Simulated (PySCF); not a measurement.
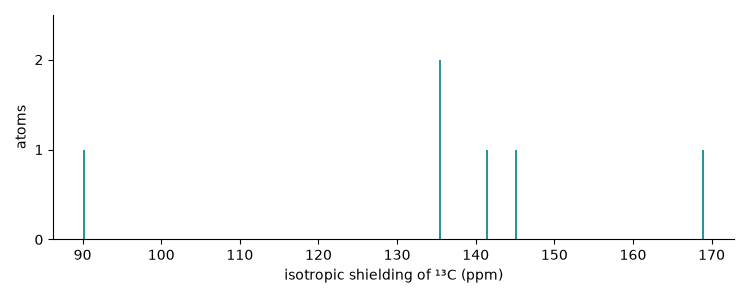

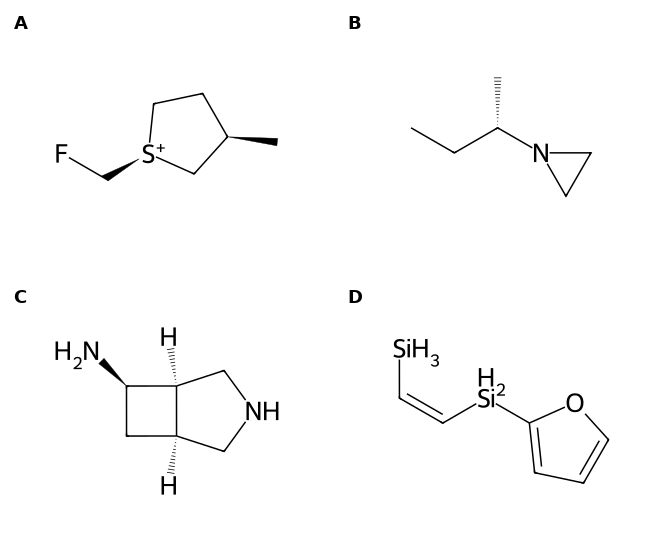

The sticks are computed shieldings of one of the molecules, for one fixed geometry (GFN2-xTB) with near-equal lines merged to their mean. Low shielding means a high chemical shift. Method: GIAO PBE0/pcSseg-1 NMR shielding, non-relativistic, gas phase (PySCF 2.14.0).

> Which molecule gives this pattern?

A, `C[C@@H]1CC[S@+](CF)C1`. Its 6 C atoms give lines at 90.2, 135.5 (2 atoms), 141.4, 145.1, 168.9 ppm.

Timing: 4 timed runs behind this (PBE0/pcSseg-1 NMR shielding; inputs of 19 to 20 atoms) took 31 to 58 s of wall time each, on one thread (processor not recorded).
